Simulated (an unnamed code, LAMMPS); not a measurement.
# Free surface of aqueous Ca2+ and SO4 2-, 6.5 mol of salt per kg of water at 360 K (189 atoms): cheaper and dearer calculations compared, part 2 of 3

One fixed geometry of free surface of aqueous Ca2+ and SO4 2-, 6.5 mol of salt per kg of water at 360 K (189 atoms) is solved on a ladder of settings. A setting counts as converged where the r.m.s. difference of forces stays under 1 % of the r.m.s. force.

unnamed code; Kohn-Sham DFT, PBE+D4, PAW (set soft_2), plane waves.

The cell: 75 O, 6 S, 102 H and 6 Ca. The network of contacts between molecules at the start is that of the classical potential that made the cell. The concentration wasn't checked against solubility and may exceed it. Beside vacuum, support functions can miss their usual error bounds without a warning. Only the Γ point is sampled in the main run, in a cell whose shortest periodic width is 11 Å.

So far. Step 4 (Functional r2SCAN+D4 (500 eV)): Forces differ from the reference by 276 meV/Å r.m.s., 28 % of their size; the gap by +0.84 eV. It took 23 s and 9 cycles; the reference's time can't be set against it, since the two runs asked for unlike analyses. Step 5 (K-mesh 2×2×1): Forces differ from the reference by 2.7 meV/Å r.m.s., 0.28 % of their size, well within a tolerance of 1 %; the energy by -0.28 meV/atom.

## (6) Functional PBEsol+D4

PBEsol restores the gradient expansion of exchange for slowly varying densities and usually gives shorter bonds in solids than PBE. Besides, the parameters of the dispersion term change with the functional.

This step: Kohn-Sham DFT, PBEsol+D4, PAW (set soft_2), plane waves (unnamed code).

input.yaml reads:

```yaml
crystal:
  lattice:
    - [10.6686, 0.0, 0.0]
    - [0.0, 10.6686, 0.0]
    - [0.0, 0.0, 25.7091]
  atoms:
    [... the 189 atom lines of step 3 ...]
kpoints:
  mp_grid: { grid: [1, 1, 1] }
hamiltonian:
  xc: pbesol
  dispersion: d4
scf:
  occupations: { method: fixed }
output:
  forces: true
  populations: true
  dos:
    method: { smearing: { sigma: 0.15 } }
    de: 0.1
    projected: { site_lists: { Ca: [Ca], H: [H], O: [O], S: [S] } }
  eigenvalues: true
```

On the command line:

```console
> dft run input.yaml --threads 8 --pin off --max-ram 15872MiB --backend cpu --events-out ev --progress --plain --runs-dir out
```

Numbers of over 12 decimals in the logs are rounded to 6 here.

Output:

```text
[...]
Crystal: 189 atoms, lattice volume = 2926.185 Å³
Basis set: ecut = 420 eV, 57201 PW (Γ), exchange–correlation on 144×144×360 points (8 copies of the dense FFT grid, shifted against one another)
Bands: 513, of which v1, the nominal top of the filled ones, is band 324 counted from 1 (323 counted from 0)
Symmetry: 1 space group operations
[...]
k-points: 1
[...]
SCF iter   1: F=—  HF=-59772.458388 eV  |F-HF|=—  |Δ(HF+E_count)|=         —  Δρ=6.18e-3  dr2=9.42e-1  ethr=1.77e-3  ⟨swp⟩=4.0  Hψ=1981  notcnv=0  defer=186
[...]
SCF iter   8: F=—  HF=-59772.137590 eV  |F-HF|=—  |Δ(HF+E_count)|=   1.42e-6  Δρ=4.21e-6  dr2=3.59e-7  ethr=4.68e-10  ⟨swp⟩=3.0  Hψ=648  notcnv=0  defer=185
SCF iter   9: F=-59772.137591 eV  HF=-59772.137591 eV  |F-HF|=2.07e-8  |Δ(HF+E_count)|=   2.57e-7  Δρ=1.23e-6  dr2=3.35e-8  ethr=1.54e-11  ⟨swp⟩=22.0  Hψ=4553  notcnv=0
SCF 1 converged in 9 iterations: F = -59772.137591 eV  dr2 = 3.35e-8
[...]
SCF converged after 9 iterations
Free energy (F): -59772.137591 eV
[...]
Internal energy: -59772.137591 eV  (E = F + TS)
E sigma→0 (E₀):  -59772.137591 eV
Fermi energy:    -2.343853 eV
[...]
Σ components = -59772.137591   (vs F -59772.137591, Δ=0.00e0)
--- Forces (eV/Å), atoms counted from 1 ---
  atom   1  O     -3.66210647     4.24276846    -1.40150820
  atom   2  S      2.44562251     0.54242793    -0.93747570
  atom   3  O      2.19423914     0.86115440     2.68857577
  atom   4  O      0.74931599    -1.96833838    -2.52514494
[...]
atom 189  Ca     0.01573716    -1.15526740    -0.15039965
  max |Σ_I F_I| component: 4.28e-4 eV/Å
--- Band table (eV) ---
[...]
--- Löwdin populations: 189 sites ---
  site symbol       q [e]
     0      O      6.8563
     1      S      3.3939
     2      O      6.8817
[...]
188     Ca      8.2693
  spilling = 0.013886 (of n_electrons = 648.000000)
```

Elapsed: 12 s, on 8 threads of AMD EPYC 9R45, shared host; peak memory 4.1 GiB.

Forces differ from the reference by 108 meV/Å r.m.s., 11 % of their size; the gap by +0.079 eV.

## (7) Support functions low

The cell is solved in localised support functions.

This step: Kohn-Sham DFT, PBE+D4, PAW (set soft_2), localised support functions (low) (unnamed code).

input.yaml: that of step 6 with these lines changed.

```diff
@@ -10,3 +10,3 @@
 hamiltonian:
-  xc: pbesol
+  xc: pbe
   dispersion: d4
@@ -14,2 +14,5 @@
   occupations: { method: fixed }
+  eigensolver: { kind: { support_functions: { accuracy: low } } }
+  mixing: { beta: 0.2 }
+  max_iter: 150
 output:
```

Output:

```text
Warning: scf.eigensolver.kind.support_functions: disabling space-group detection — the functions' gradient is summed over unrotated k-points, so no spatial operation reduces the k-mesh or symmetrises the density; time reversal is kept, so that k and −k are solved as one point where they differ and the mesh holds both, and exact exchange and, on two spinor components, a DFT+U term hold to it where the run has them: [...]
settings of this run that can trade accuracy for cost: scf.eigensolver.kind.support_functions; scf.eigensolver.kind.support_functions.accuracy: low [...]
[...]
Crystal: 189 atoms, lattice volume = 2926.185 Å³
Basis set: ecut = 420 eV, 57201 PW (Γ), exchange–correlation on 150×150×360 points (8 copies of the dense FFT grid, shifted against one another)
Bands: 389, of which v1, the nominal top of the filled ones, is band 324 counted from 1 (323 counted from 0)
Symmetry: 1 space group operations
k-points: 1
[...]
SCF iter   1: F=—  HF=-60543.684363 eV  |F-HF|=—  |Δ(HF+E_count)|=         —  Δρ=1.02e-1  dr2=2.79e2  ethr=1.00e-1
[...]
SCF iter  12: F=—  HF=-60531.236272 eV  |F-HF|=—  |Δ(HF+E_count)|=   3.16e-3  Δρ=5.32e-5  dr2=7.25e-5  ethr=2.75e-8  κ⁻¹=1.5e-6(r=7)
SCF iter  13: F=-60531.238736 eV  HF=-60531.238732 eV  |F-HF|=4.39e-6  |Δ(HF+E_count)|=   2.46e-3  Δρ=2.49e-5  dr2=1.58e-5  ethr=1.12e-8
SCF 1 converged in 13 iterations: F = -60531.264670 eV  dr2 = 1.58e-5
[...]
output.dos: on the support functions the solved levels are converged up to 7.043 eV from the Fermi level, so that the curves end at 6.229 eV, below the run's highest bands: a larger scf.n_extra_bands or scf.max_iter (beside forces or a stress its default or more) can extend them
SCF converged after 13 iterations
Stability not checked: this state was not tested for a lower state beside it, because the mixer in use, unlike msr1, does not test its closes by its own steps (another_mixer; see scf.mixing.algorithm and scf.lower_state_search)
Free energy (F): -60531.264670 eV
[...]
Internal energy: -60531.264670 eV  (E = F + TS)
E sigma→0 (E₀):  -60531.264670 eV
Fermi energy:    -2.318410 eV
[...]
Σ components = -60531.264670   (vs F -60531.264670, Δ=0.00e0)
--- Forces (eV/Å), atoms counted from 1 ---
  atom   1  O     -3.82959111     4.46601736    -1.43290100
  atom   2  S      2.41970522     0.50128813    -0.91915569
  atom   3  O      2.36756426     0.96973395     2.83753509
  atom   4  O      0.85199208    -2.04099922    -2.71713274
[...]
atom 189  Ca    -0.01930612    -1.10487145    -0.14630256
  max |Σ_I F_I| component: 8.52e-3 eV/Å
--- Band table (eV) ---
[...]
--- Löwdin populations: 189 sites ---
  site symbol       q [e]
     0      O      6.8654
     1      S      3.3778
     2      O      6.8907
[...]
188     Ca      8.2626
  spilling = 0.013847 (of n_electrons = 648.000000)
[...]
```

It took 40 s on 8 threads; peak memory 5.6 GiB.

The program notes that the band table was not solved further than the SCF left it and it switched symmetry off.

Keys that differ from the reference: support_functions.accuracy = "low", scf.max_iter = 150 and scf.mixing.beta = 0.2.

Forces differ from the reference by 11 meV/Å r.m.s., 1.2 % of their size, over a tolerance of 1 %; the energy by -5.8 meV/atom. It took 40 s and 13 cycles; the reference's time can't be set against it, since the two runs asked for unlike analyses.

## (8) A changed input

A doubtful change is made on purpose, to see how the program answers.

This step: Kohn-Sham DFT, PBE+D4, PAW (set soft_2), localised support functions (low), truncated density matrix (unnamed code).

input.yaml, the sections that differ from step 7:

```yaml
scf:
  occupations: { method: fixed }
  eigensolver:
    kind:
      support_functions: { accuracy: low, density_matrix: { truncated: {} } }
  mixing: { beta: 0.2 }
  max_iter: 75
output:
  forces: true
  eigenvalues: true
  populations: true
# crystal, kpoints, hamiltonian: as in step 7
```

Output:

```text
Error: 2 input errors — fix all and re-run
  1. scf.eigensolver.kind.support_functions.density_matrix.truncated with output.eigenvalues: true / output.band_residual_tolerance — output.eigenvalues: true solves for levels over bands that are not computed with a truncated density matrix; leave output.eigenvalues out, or use density_matrix: full
  2. scf.eigensolver.kind.support_functions.density_matrix.truncated with output.populations / output.dos.projected / output.hubbard — populations and occupation matrices are of bands that are not computed with a truncated density matrix; use density_matrix: full
```

The job ended after 0.02 s (8 threads; peak memory 0.044 GiB).

The run ended with an error.

The program's message: “Error: 2 input errors — fix all and re-run”

The fault in the input: levels asked of a truncated density matrix (support_functions.accuracy = "low", support_functions.density_matrix.truncated = {} and scf.mixing.beta = 0.2). The fix is to ask for no levels or populations, or keep the full density matrix.

## (9) Other settings

Changed here: scf.convergence.dr2_threshold = 1e-11 and scf.mixing.preconditioner = "kerker".

This step: Kohn-Sham DFT, PBE+D4, PAW (set soft_2), plane waves (unnamed code).

input.yaml, the sections that differ from step 8:

```yaml
scf:
  occupations: { method: fixed }
  mixing: { preconditioner: kerker }
  convergence: { dr2_threshold: 1.0e-11 }
output:
  forces: true
  populations: true
  dos:
    method: { smearing: { sigma: 0.15 } }
    de: 0.1
    projected: { site_lists: { Ca: [Ca], H: [H], O: [O], S: [S] } }
  eigenvalues: true
# crystal, kpoints, hamiltonian: as in step 8
```

Output:

```text
[...]
Crystal: 189 atoms, lattice volume = 2926.185 Å³
Basis set: ecut = 420 eV, 57201 PW (Γ), exchange–correlation on 144×144×360 points (8 copies of the dense FFT grid, shifted against one another)
Bands: 513, of which v1, the nominal top of the filled ones, is band 324 counted from 1 (323 counted from 0)
Symmetry: 1 space group operations
[...]
k-points: 1
[...]
SCF iter   1: F=—  HF=-60530.355747 eV  |F-HF|=—  |Δ(HF+E_count)|=         —  Δρ=2.66e-3  dr2=3.10e-1  ethr=1.77e-3  ⟨swp⟩=4.0  Hψ=1981  notcnv=0  defer=186
SCF iter   2: F=—  HF=-60530.226903 eV  |F-HF|=—  |Δ(HF+E_count)|=   1.29e-1  Δρ=1.32e-3  dr2=1.69e-1  ethr=4.78e-5  ⟨swp⟩=2.0  Hψ=764  notcnv=0  defer=187
[...]
SCF iter  66: F=—  HF=-60530.172995 eV  |F-HF|=—  |Δ(HF+E_count)|=  3.78e-10  Δρ=1.51e-8  dr2=1.53e-11  ethr=1.00e-12  ⟨swp⟩=1.0  Hψ=329  notcnv=0  defer=187
SCF iter  67: F=-60530.172995 eV  HF=-60530.172995 eV  |F-HF|=3.35e-10  |Δ(HF+E_count)|=  5.46e-10  Δρ=7.70e-9  dr2=6.74e-12  ethr=1.00e-12  ⟨swp⟩=23.0  Hψ=5036  notcnv=0
SCF 1 converged in 67 iterations: F = -60530.172995 eV  dr2 = 6.74e-12
[...]
SCF converged after 67 iterations
Free energy (F): -60530.172995 eV
[...]
Internal energy: -60530.172995 eV  (E = F + TS)
E sigma→0 (E₀):  -60530.172995 eV
Fermi energy:    -2.318034 eV
[...]
Σ components = -60530.172995   (vs F -60530.172995, Δ=0.00e0)
--- Forces (eV/Å), atoms counted from 1 ---
  atom   1  O     -3.83394126     4.47130764    -1.43498678
  atom   2  S      2.42442585     0.49837188    -0.92069727
  atom   3  O      2.36940337     0.97055823     2.84016500
  atom   4  O      0.85020608    -2.04222973    -2.71718857
[...]
atom 189  Ca    -0.02073170    -1.10383998    -0.14543292
  max |Σ_I F_I| component: 1.10e-5 eV/Å
--- Band table (eV) ---
[...]
--- Löwdin populations: 189 sites ---
  site symbol       q [e]
     0      O      6.8658
     1      S      3.3773
     2      O      6.8911
[...]
188     Ca      8.2625
  spilling = 0.013820 (of n_electrons = 648.000000)
```

Elapsed: 38 s, on 8 threads; peak memory 4.1 GiB; 4.7 min of CPU time.

Forces differ from the reference by 0.006 meV/Å r.m.s., 6.0e-4 % of their size, well within a tolerance of 1 %. It took 38 s and 67 cycles; the reference's time can't be set against it, since the two runs asked for unlike analyses.

## (10) Cost against change

Differences are against the plane-wave reference (Kohn-Sham DFT, PBE+D4, PAW (set soft_2), plane waves), whose r.m.s. force component is 0.983 eV/Å. Energies are set beside the reference only for runs with its functional, potentials and electron count. Times are for 8 threads of AMD EPYC 9R45, shared host. The reference's time includes grids, which some other runs skip.

```
                                                                           run  Δ force, r.m.s. (meV/Å)  share of r.m.s. force (%)  Δ energy (meV/atom)  Δ gap (eV)  cycles  time  host memory (GiB)
                                                                     reference                        -                          -                    -           -       9  14 s                4.1
                                                 functional r2SCAN+D4 (500 eV)                      276                       28.1                    -       0.841       9  23 s                8.3
                                                                  k-mesh 2×2×1                     2.71                      0.276               -0.283      0.0019       9  50 s                 12
                                                          functional PBEsol+D4                      108                       11.0                    -      0.0793       9  12 s                4.1
                                                         support functions low                     11.4                       1.16                -5.78      6.0e-4      13  40 s                5.6
scf.convergence.dr2_threshold = 1e-11 and scf.mixing.preconditioner = "kerker"                    0.006                     6.0e-4                    0           0      67  38 s                4.1
```

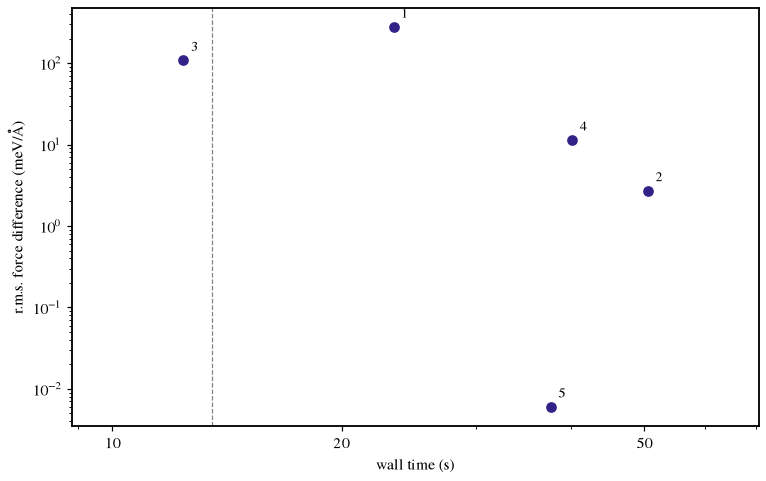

Force difference from the reference against wall time; the dashed line marks the reference's time. Points: 1 functional r2SCAN+D4 (500 eV); 2 k-mesh 2×2×1; 3 functional PBEsol+D4; 4 support functions low; 5 scf.convergence.dr2_threshold = 1e-11 and scf.mixing.preconditioner = "kerker".

(Continued in part 3 of 3.)

[Logs are printed without paths, hosts, clocks, repeated set-up lines and the standing remarks that a program may print on its own settings, such as how far it seeks lower states.]

[Hosts, paths, dates, database ids (printed as entryN), source tags and the programs' standing remarks are cut or masked in the printed files.]
